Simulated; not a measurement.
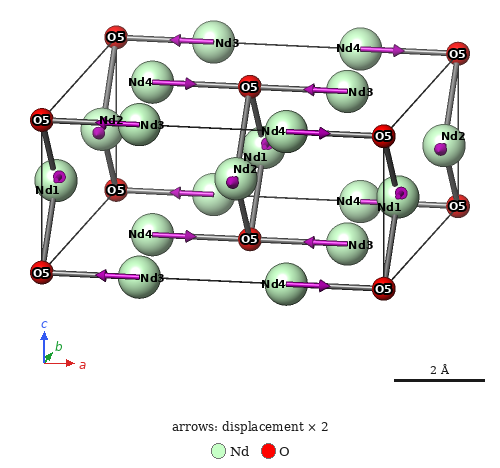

A relaxation of solid Nd4O (a generated structure, set up in Cmmm) (coarse preliminary run). The starting structure is drawn; purple arrows show the displacements (the part carried along by the change of the cell is left out), magnified 2 times.

Style: ball-and-stick. Shown: the conventional cell (2 times the calculation's cell), slightly off an axis. Lengths and directions refer to the drawn axes.

The calculation used DFT PBE, scalar-relativistic, plane waves, PAW; 4f electrons in the core of a trivalent norm-conserving potential. (plane-wave cutoff 660 eV; k-point mesh 4 × 4 × 6; occupations gaussian; smearing width 0.1 eV; no spin polarisation; cell and atoms relaxed; force threshold 0.04 eV/Å; at most 70 steps)

Q: Which element moves most?

A: Neodymium: up to 0.51 Å, against 0.00 Å for oxygen.

Q: What did the optimiser do to the structure, and how much energy did it gain?

A: The largest moves relative to the cell, 0.51 Å, are those of Nd3 and Nd4. Nd3 goes along −a. O stays in place. The volume changes by +29.1 %, with a 7.784 → 10.571 Å (+35.8 %), b 8.174 → 7.362 Å (−9.9 %), c 3.495 → 3.690 Å (+5.6 %). Among the contacts that change: Nd3–Nd4 3.344 → 5.560 Å, Nd1–Nd3 3.506 → 3.875 Å, Nd1–Nd3 (another image) 3.222 → 3.550 Å, Nd1–Nd2 3.096 → 3.420 Å. Among the angles between lasting bonds that change: Nd1–O5–Nd1 96.9° → 94.3°, O5–Nd1–O5 96.9° → 94.3°, Nd1–O5–Nd2 83.1° → 85.7°. The space group stays Cmmm (No. 65). Over 12 accepted moves (15 points after the start) the energy falls by 2.177 eV per cell of the calculation. The largest force component goes from 2.6 to 0.011 eV/Å. Pressure: 22.22 GPa at the start and 0.03 GPa at the end. The line search rejected the trial step at point 8 of the run. The SCF was repeated twice at an unchanged geometry on a basis and grid sized afresh for the cell, which shifted the energy by 90.1 meV per cell of the calculation at most.

Timing: the PBE cell relaxation behind this (5 atoms in its input) needed 2.4 min of wall time on one thread of Arm Neoverse V2, with a peak memory of 0.49 GiB. The command was `dft run input.yaml --threads 1 --pin off --max-ram 2560MiB --backend cpu --events-out ev --progress --plain --runs-dir out`. The host was shared, so the time is rough. The program was a development build.
